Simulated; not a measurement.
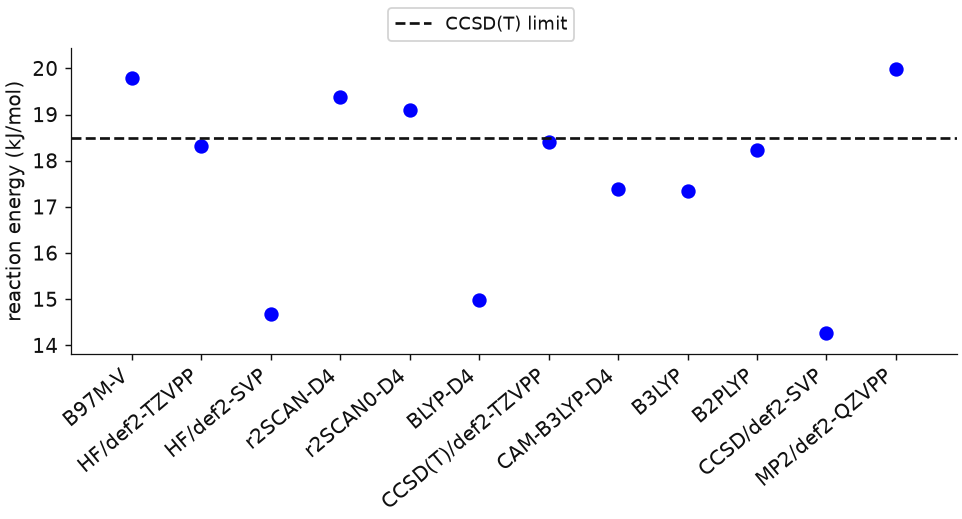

Electronic reaction energy of CH₃ClSn ([CH3][Sn][Cl]) [singlet] + C₃H₉BO₂Te (CC(C)[Te]B(O)O) → C₃H₇ClSn (C[CH](C)[Sn][Cl]) [singlet] + CH₅BO₂Te (C[Te]B(O)O) (SMILES in brackets) at several levels (functionals in def2-TZVPP unless a basis is named), isolated molecules at PBE0-D4 triple-zeta geometries, minima by their frequencies, no zero-point or thermal terms. The line is frozen-core CCSD(T) at the basis limit (MP2 extrapolated from triple and quadruple zeta, plus CCSD(T) less MP2 in a smaller set). B2PLYP holds a correlation term that converges slowly with the basis, so part of the distance to the limit is basis error. No dispersion term is added to B3LYP and B2PLYP. The distance of HF/def2-SVP, CCSD(T)/def2-TZVPP, CCSD/def2-SVP and MP2/def2-QZVPP to the limit includes basis error. Core potentials past Kr.

What range do the values span, the line included?

Answer. From 14.3 kJ/mol (CCSD/def2-SVP) to 20.0 kJ/mol (MP2/def2-QZVPP).

What do zero-point energy and temperature add?

Answer. Zero-point change 1.3 kJ/mol; at 298.15 K and 1 bar the CCSD(T) limit plus thermal terms gives an enthalpy of reaction of 20.1 and a free energy of 17.2 kJ/mol (harmonic PBE0-D4 modes, ideal gas).

Note: outer-core shells are correlated without core-valence functions, which makes the correlated values less sure; spin-orbit coupling is left out, and with Sn and Te it can shift these values; one conformer of each flexible molecule.
